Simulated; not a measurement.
# BiSi: single-point calculation

- system: BiSi (Cmcm, 8 atoms in the cell)
- method: DFT, PBEsol, plane waves, PAW, no spin polarisation

The structure was built on a prototype by a generator; it need not be a known phase. Figures and captions count atoms from 1; the log counts them from 0 in places.

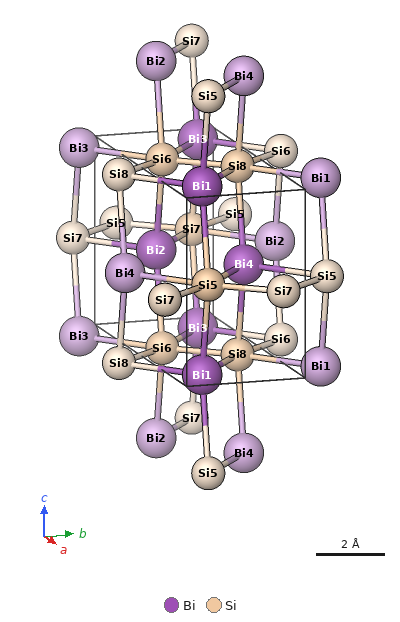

Figure 1. The structure (ball-and-stick view of the cell of the calculation, seen slightly off an axis; neighbours outside the cell are drawn fainter; atoms are numbered from 1 in the order of the input). An atom can appear more than once, as a periodic image.

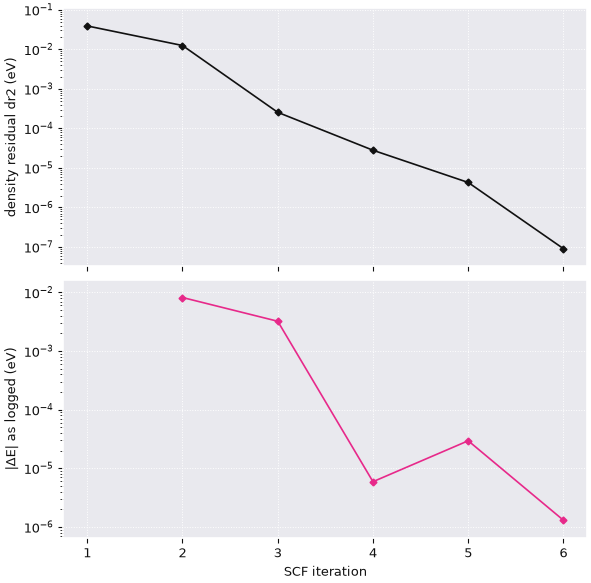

Figure 2. Convergence of the self-consistent field: density residual dr2 and size of the energy change against the SCF iteration. The residual falls at every step.

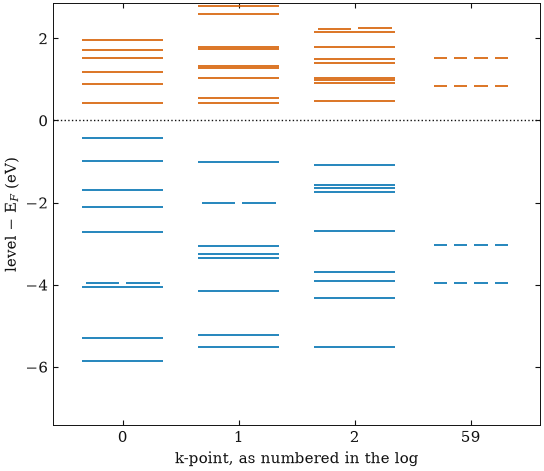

Figure 3. Kohn–Sham levels near the Fermi level (dotted) at the few k-points that the log prints; levels within 0.02 eV of each other stand side by side. The system is metallic on the full mesh.

The input and output of the run follow.

## Input file
```yaml
crystal:
  lattice:
    - [8.8561358299, 0.0, 0.0]
    - [0.0, 3.7243655188, 0.0]
    - [0.0, 0.0, 5.765893579]
  atoms:
    - { symbol: Bi, position: [0.8461147068, 0.25, 1.37517e-05] }
    - { symbol: Bi, position: [0.3461147068, 0.25, 0.4999862483] }
    - { symbol: Bi, position: [0.1538852932, 0.75, 0.9999862483] }
    - { symbol: Bi, position: [0.6538852932, 0.75, 0.5000137517] }
    - { symbol: Si, position: [-0.0870559136, 0.25, 0.4999553361] }
    - { symbol: Si, position: [0.4129440864, 0.25, 1.0000446639] }
    - { symbol: Si, position: [1.0870559136, 0.75, 0.5000446639] }
    - { symbol: Si, position: [0.5870559136, 0.75, -4.46639e-05] }
basis:
  ecutwfc: 420
kpoints:
  mp_grid: { grid: [4, 8, 6] }
hamiltonian:
  xc: pbesol
scf:
  occupations: { method: tetrahedron }
output:
  forces: true
  eigenvalues: true
  stress: true
```

Run as:
```bash
dft run input.yaml --threads 8 --pin off --max-ram 14336MiB --backend cpu --events-out ev --progress --plain --runs-dir out
```

## Output
```
Warning: output.forces, output.stress, relax.cell or npt_langevin: where a Kohn–Sham band that disperses or a degenerate level is filled in part under the method tetrahedron, the forces or the stress that this run publishes need not agree with its energy (scf.occupations.method in the input reference, under Limitations); prefer a smearing scheme for the forces or the stress
band count auto-derived: 47 (N_el = 76.0; filled up to band 38; 46 by the electrons, moments and atoms)
Engine: dft, aarch64-unknown-linux-gnu
Pseudopotentials: kind: paw
Pseudopotential: Bi, paw, valence charge 15, recommended cutoff 420 eV (normal), Bi.paw
Pseudopotential: Si, paw, valence charge 4, recommended cutoff 420 eV (normal), Si.paw
Functional definition: PBEsol
  exchange = pbesol_x
  correlation = pbesol_c
Crystal: 8 atoms, lattice volume = 190.179 Å³
Basis set: ecut = 420 eV, 3727 PW (Γ), exchange–correlation on 120×50×80 points (8 copies of the dense FFT grid, shifted against one another)
Bands: 47, of which v1, the nominal top of the filled ones, is band 38 counted from 1 (37 counted from 0)
Symmetry: 8 space group operations
Space group: Pnma (ITA 62), of the structure as read, at distance tolerance 5.8e-5 Å
k-points: 60 of 192
Non-local potential: Bi, projectors of the file, l = 0: 2, l = 1: 2, l = 2: 2, l = 3: 2
Non-local potential: Si, projectors of the file, l = 0: 2, l = 1: 2, l = 2: 2
PAW form: soft (Blöchl's): semilocal exchange-correlation on the pseudo side does not see the compensation charge
PAW frozen core: Bi, regenerated for the run's functional, and the local potential with it (the file was generated under x = pbe(κ = 0.804, μ = 0.2195149727645171), c = pbe(β = 0.06672455060314922))
PAW frozen core: Si, regenerated for the run's functional, and the local potential with it (the file was generated under x = pbe(κ = 0.804, μ = 0.2195149727645171), c = pbe(β = 0.06672455060314922))
PAW one-centre angular grid: Bi, 590 points (default); XC on 64 Gauss nodes
PAW one-centre angular grid: Si, 110 points (default); XC on 64 Gauss nodes
Initial density: superposition of atomic densities (neutral atoms: chi_scale 0, normalization atom), corrected by the library's trained network
Initial wavefunctions: pseudopotential atomic-orbital guess
Functional: x = pbesol(κ = 0.804, μ = 0.12345679012345678), c = pbesol(β = 0.046)
SCF iter   1: F=—  HF=-51451.824122 eV  |F-HF|=—  |Δ(HF+E_count)|=         —  Δρ=3.17e-3  dr2=3.91e-2  ethr=1.77e-3  ⟨swp⟩=7.3  Hψ=12569  notcnv=0
preconditioner: auto → Kerker (q_TF=auto, 2.342 Å⁻¹)  [metal: no gap  n_scr=44 (ndim 8)  ℏωp=23.5 eV  f_vac=0.000]
SCF iter   2: F=—  HF=-51451.815912 eV  |F-HF|=—  |Δ(HF+E_count)|=   8.21e-3  Δρ=1.83e-3  dr2=1.25e-2  ethr=5.15e-5  ⟨swp⟩=2.1  Hψ=3697  notcnv=0  defer=104
SCF iter   3: F=—  HF=-51451.812685 eV  |F-HF|=—  |Δ(HF+E_count)|=   3.23e-3  Δρ=3.35e-4  dr2=2.55e-4  ethr=1.65e-5  ⟨swp⟩=2.9  Hψ=4113  notcnv=0  defer=117
SCF iter   4: F=—  HF=-51451.812691 eV  |F-HF|=—  |Δ(HF+E_count)|=   5.91e-6  Δρ=1.01e-4  dr2=2.80e-5  ethr=3.36e-7  ⟨swp⟩=3.1  Hψ=5689  notcnv=0  defer=117
SCF iter   5: F=—  HF=-51451.812661 eV  |F-HF|=—  |Δ(HF+E_count)|=   2.95e-5  Δρ=4.16e-5  dr2=4.28e-6  ethr=3.69e-8  ⟨swp⟩=2.0  Hψ=4208  notcnv=0  defer=117
SCF iter   6: F=-51451.812662 eV  HF=-51451.812662 eV  |F-HF|=1.62e-8  |Δ(HF+E_count)|=   1.30e-6  Δρ=6.10e-6  dr2=9.05e-8  ethr=1.32e-10  ⟨swp⟩=6.9  Hψ=15682  notcnv=0
SCF 1 converged in 6 iterations: F = -51451.812662 eV  dr2 = 9.05e-8
  greatest PAW one-centre occupation: 0.988 electrons in one spin orbital (limit 2), on the Bi atom at site 2 (counted from 0), in its partial waves of l = 2
SCF converged after 6 iterations
Stability not checked: this state was not tested for a lower state beside it, because cold or Methfessel-Paxton smearing, or corrected tetrahedra, fill the levels in a way that the test cannot read (fill_not_monotonic; see scf.lower_state_search)
Free energy (F): -51451.812662 eV
Harris-Foulkes:  -51451.812662 eV  (|F-HF|=1.62e-8)
Internal energy: -51451.811097 eV  (E = F + TS)
E sigma→0 (E₀):  -51451.812662 eV
Entropy (-TS):   -0.001565 eV (-0.196 meV/atom)
Fermi energy:    10.537464 eV
--- Per-component energies (eV) ---
  E_band       = -310.427899
  E_kinetic    = 1370.464828
  E_local      = -6262.892519  (includes V_loc(G=0)·N_el)
  E_nonlocal   = 2351.664386
  E_hartree    = 2076.973249
  E_xc         = -820.927869
  E_vxc        = -765.360110  (∫ρ·V_xc dr)
  E_paw        = -44032.914643  (= ΣΔE_a)
  E_vpaw       = -1158.263883  (= ΣTr[D̂ρ^β])
  E_aug_tail   = -0.001783  (compensation charges beyond the density's cutoff)
  E_ewald      = -6134.661999
  E_core_change = 0.485252  (= ΣΔE_core)
  E_smearing   = -0.001565  (= −TS)
  E_closure    = -0.000000  (closes the sum)
  Σ components = -51451.812662   (vs F -51451.812662, Δ=0.00e0)
--- Forces (eV/Å), atoms counted from 1 ---
  atom   1  Bi    -0.02772759    -0.00000000     0.00044124
  atom   2  Bi    -0.02772759    -0.00000000    -0.00044124
  atom   3  Bi     0.02772759     0.00000000    -0.00044124
  atom   4  Bi     0.02772759     0.00000000     0.00044124
  atom   5  Si     0.03667477     0.00000000    -0.00029995
  atom   6  Si     0.03667477     0.00000000     0.00029995
  atom   7  Si    -0.03667477    -0.00000000     0.00029995
  atom   8  Si    -0.03667477    -0.00000000    -0.00029995
  max |Σ_I F_I| component: 9.71e-17 eV/Å
--- Stress (GPa, compression-positive) ---
        0.430589       0.000000      -0.000000
        0.000000       0.076104      -0.000000
       -0.000000      -0.000000      -0.487414
  P = ⅓ Tr σ = 0.0064 GPa (0.064 kbar)
--- Band table (eV; the first three rows and the last of 60) ---
  k-point 0: bands = ["-12.3735", "-12.3645", "-12.3642", "-12.3480", "-12.3355", "-12.3116", "-12.2984", "-12.2962", "-12.2865", "-12.2830", "-12.2694", "-12.2622", "-12.2444", "-12.2436", "-12.2420", "-12.2258", "-12.2213", "-12.2179", "-12.2117", "-12.2072", "-2.9987", "-1.4770", "-1.1892", "0.6677", "0.7554", "2.2799", "4.6776", "5.2287", "6.4761", "6.5781", "6.5903", "7.8323", "8.4190", "8.8366", "9.5407", "10.1090", "10.9558", "11.4256", "11.7253", "12.0521", "12.2562", "12.4995", "13.3883", "13.6140", "14.1515", "15.2299", "15.4582"]
  k-point 1: bands = ["-12.3733", "-12.3654", "-12.3633", "-12.3490", "-12.3347", "-12.3138", "-12.3007", "-12.2902", "-12.2884", "-12.2797", "-12.2690", "-12.2605", "-12.2507", "-12.2444", "-12.2336", "-12.2309", "-12.2288", "-12.2125", "-12.2096", "-12.2069", "-2.8876", "-1.3692", "-1.2358", "0.4380", "0.5420", "1.9507", "5.0082", "5.3229", "6.3808", "7.1848", "7.2881", "7.4768", "8.5185", "8.5249", "9.5357", "10.9510", "11.0789", "11.5582", "11.8199", "11.8571", "12.2845", "12.3209", "13.1364", "13.3303", "13.5006", "14.4731", "15.2719"]
  k-point 2: bands = ["-12.3725", "-12.3682", "-12.3602", "-12.3520", "-12.3318", "-12.3196", "-12.3000", "-12.2926", "-12.2816", "-12.2712", "-12.2699", "-12.2556", "-12.2520", "-12.2511", "-12.2401", "-12.2386", "-12.2224", "-12.2090", "-12.2083", "-12.2063", "-2.5635", "-1.5318", "-1.0540", "0.0243", "0.3038", "1.2759", "5.0291", "6.2228", "6.6368", "6.8464", "7.8555", "8.7940", "8.9018", "8.9572", "9.4440", "11.0195", "11.4386", "11.5313", "11.5762", "11.9327", "12.0302", "12.3220", "12.6890", "12.7723", "12.7895", "13.5068", "13.6035"]
  k-point 59: bands = ["-12.3709", "-12.3709", "-12.3709", "-12.3709", "-12.2930", "-12.2930", "-12.2930", "-12.2930", "-12.2497", "-12.2497", "-12.2497", "-12.2497", "-12.2363", "-12.2363", "-12.2363", "-12.2363", "-12.2193", "-12.2193", "-12.2193", "-12.2193", "-0.1836", "-0.1836", "-0.1836", "-0.1836", "2.4157", "2.4157", "2.4157", "2.4157", "6.5763", "6.5763", "6.5763", "6.5763", "7.5063", "7.5063", "7.5063", "7.5063", "11.3649", "11.3649", "11.3649", "11.3649", "12.0554", "12.0554", "12.0554", "12.0554", "13.4350", "13.4350", "13.4350"]
```

## Results in brief

| quantity | value |
| --- | --- |
| outcome | converged |
| space group (tolerance 0.01 Å) | Cmcm (63) |
| electrons treated | 76 |
| free energy | −51451.8127 eV |
| Fermi energy | 10.537 eV |
| gap on the k-point mesh | none (metallic) |
| pressure | 0.01 GPa |
| largest force (length of the vector) | 0.037 eV/Å |
| hardware | 8 threads of Arm Neoverse V2, 24 GiB of memory available, shared host |
| wall time | 3.6 s (CPU time 27 s) |
| peak memory | 0.93 GiB |

## Notes

Settings chosen away from the usual ones: scf.occupations.method set to methfessel_paxton (from gaussian); scf.occupations.width set to 0.001 (from 0.05); scf.occupations.width removed; scf.occupations.method set to tetrahedron (from methfessel_paxton). Warnings of the run: forces and stress from tetrahedron occupations may miss the slope of the energy. Spin–orbit coupling is left out, which matters for Bi.
